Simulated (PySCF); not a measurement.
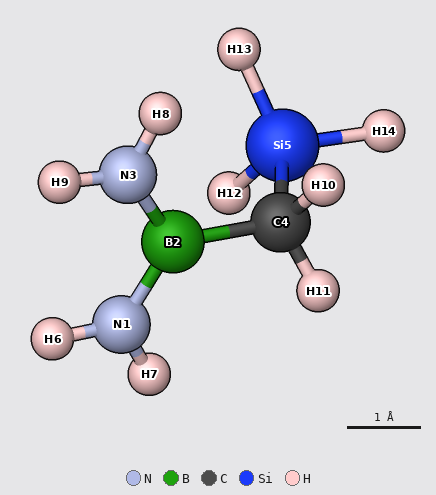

The structure as given in the input (ball-and-stick view, seen at a tilt; atoms are numbered from 1 in the order of the input). Bond lengths as drawn: B–C 1.59 Å, B–N 1.41 Å, C–H 1.09 Å, C–Si 1.90 Å, H–N 1.00 Å and H–Si 1.47 Å.

# CH9BN2Si: NMR shielding calculation

- system: CH9BN2Si
- method: GIAO PBE0/pcSseg-1 NMR shielding, non-relativistic, gas phase (PySCF 2.14.0)

The geometry comes from this level: GFN2-xTB. Figures and captions count atoms from 1; the log counts them from 0 in places.

The program's output:
```
coarse grid: 11504 points
cycle   1  E = -466.9960943260  dE =  3.195e-01  |g| = 5.857e-01  |ddm| = 3.140e+00
cycle   2  E = -466.9618705503  dE =  3.422e-02  |g| = 7.062e-01  |ddm| = 1.001e+00
cycle   3  E = -467.0771308479  dE = -1.153e-01  |g| = 2.533e-02  |ddm| = 5.800e-01
cycle   4  E = -467.0772638157  dE = -1.330e-04  |g| = 1.164e-02  |ddm| = 2.810e-02
cycle   5  E = -467.0772915469  dE = -2.773e-05  |g| = 3.639e-03  |ddm| = 1.068e-02
cycle   6  E = -467.0772949200  dE = -3.373e-06  |g| = 8.779e-04  |ddm| = 3.864e-03
final grid: 104680 points
cycle   7  E = -467.0971379197  dE = -1.928e-05  |g| = 8.640e-03  |ddm| = 1.804e-02
cycle   8  E = -467.0971293967  dE =  8.523e-06  |g| = 1.069e-02  |ddm| = 1.377e-02
cycle   9  E = -467.0971547298  dE = -2.533e-05  |g| = 1.981e-04  |ddm| = 7.483e-03
cycle  10  E = -467.0971547342  dE = -4.445e-09  |g| = 1.181e-04  |ddm| = 2.340e-04
cycle  11  E = -467.0971547371  dE = -2.884e-09  |g| = 3.621e-05  |ddm| = 1.169e-04
cycle  12  E = -467.0971547374  dE = -2.956e-10  |g| = 6.036e-06  |ddm| = 2.977e-05
```

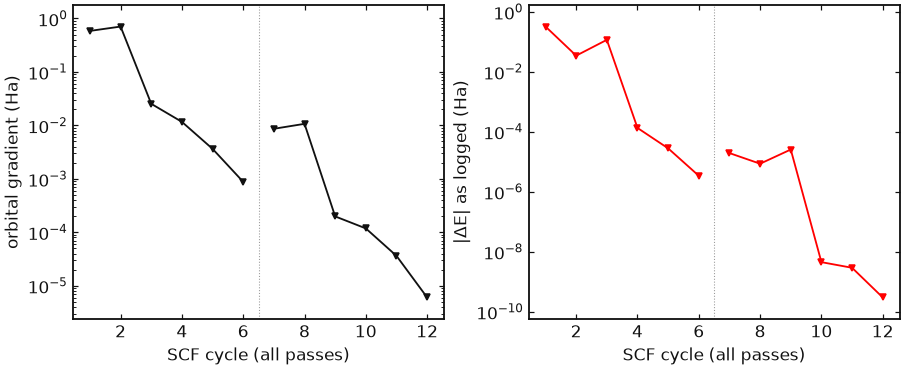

Convergence of the self-consistent field: orbital gradient and size of the energy change against the SCF cycle. The dotted line marks the change from a coarse to the final integration grid. The first 6 cycles use a coarse grid, the final grid takes over at cycle 7, and the field converges after 12 cycles in all.

```
converged SCF energy = -467.0971547374

GIAO shielding tensors (ppm)
atom      isotropic    diamagn.    paramagn.     s11        s22        s33       span
  0 N      203.612     316.760    -113.148    157.668    202.309    250.859     93.191
  1 B       73.051     193.565    -120.514     53.185     53.543    112.425     59.240
  2 N      203.356     316.923    -113.568    157.061    202.657    250.349     93.289
  3 C      190.505     256.005     -65.499    177.486    191.201    202.829     25.343
  4 Si     419.546     879.930    -460.384    390.821    395.488    472.330     81.510
  5 H       29.699      31.150      -1.451     23.768     26.531     38.797     15.029
  6 H       29.658      32.303      -2.644     23.494     27.896     37.584     14.090
  7 H       29.682      32.421      -2.739     23.505     28.038     37.504     13.999
  8 H       29.691      31.207      -1.516     23.792     26.495     38.784     14.992
  9 H       31.795      32.474      -0.679     27.581     29.448     38.355     10.774
 10 H       31.826      32.513      -0.687     27.532     29.552     38.392     10.860
 11 H       27.808      29.514      -1.705     24.325     26.420     32.681      8.356
 12 H       27.812      29.564      -1.751     24.317     26.458     32.661      8.344
 13 H       27.609      28.805      -1.196     24.241     25.167     33.420      9.179
```

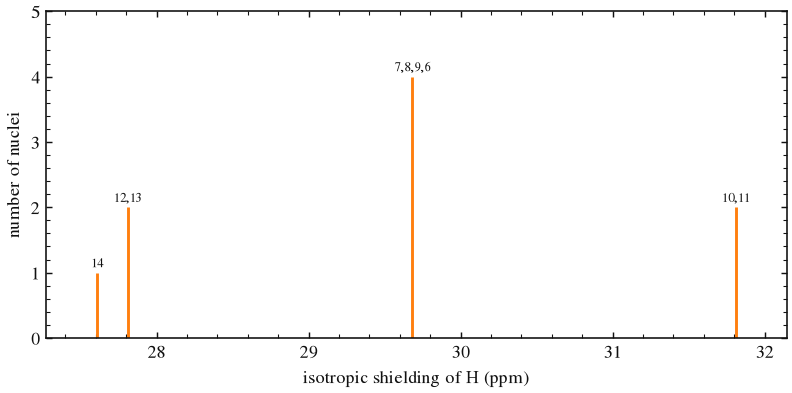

Isotropic shieldings of the hydrogen nuclei in this fixed geometry, labelled by atom number; shielding grows to the right, so chemical shift grows to the left. The least shielded is H14 (27.6 ppm), the most shielded H11 (31.8 ppm).

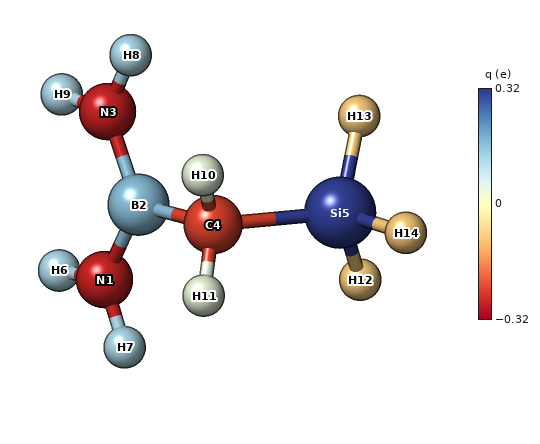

Hirshfeld charges, as the colour of each atom (ball-and-stick view, seen at a tilt; atoms are numbered from 1 in the order of the input). By element: N −0.27, B +0.16, C −0.23, Si +0.31 and H −0.09 to +0.12 e.

This output came from the following input.

Input:
```
{"job": {"kind": "nmr", "xc": "PBE0", "basis": "pcSseg-1"}, "charge": 0, "multiplicity": 1}
N     -1.666062    -0.979360    -0.304223
B     -0.875996     0.083300     0.165824
N     -1.321911     1.404752    -0.006228
C      0.524734    -0.200153     0.857427
Si     1.952871    -0.189400    -0.389200
H     -2.542434    -0.852435    -0.778342
H     -1.396286    -1.941794    -0.223497
H     -0.790541     2.203397     0.286320
H     -2.186679     1.647952    -0.455419
H      0.733939     0.549235     1.621996
H      0.518714    -1.164173     1.367651
H      1.758817    -1.210180    -1.426046
H      2.071936     1.120252    -1.041797
H      3.218218    -0.471866     0.303367
```

The first line tells a small driver script what to run in PySCF; the rest is the geometry in Å.

Launched with:
```bash
OMP_NUM_THREADS=1 python <driver script> task.json out
```

Results in brief:

- outcome: converged
- total energy: −467.097155 hartree
- HOMO: −6.79 eV
- LUMO: 0.96 eV
- dipole moment: 1.78 D
- isotropic shielding, N: 203.4 to 203.6 ppm
- isotropic shielding, B: 73.1 ppm
- isotropic shielding, C: 190.5 ppm
- isotropic shielding, Si: 419.5 ppm
- isotropic shielding, H: 27.6 to 31.8 ppm
- hardware: 1 CPU thread, shared host
- wall time: 13 s
- peak memory: 0.66 GiB

Hardware used: one thread of Arm Neoverse V1. The machine was shared with other jobs.
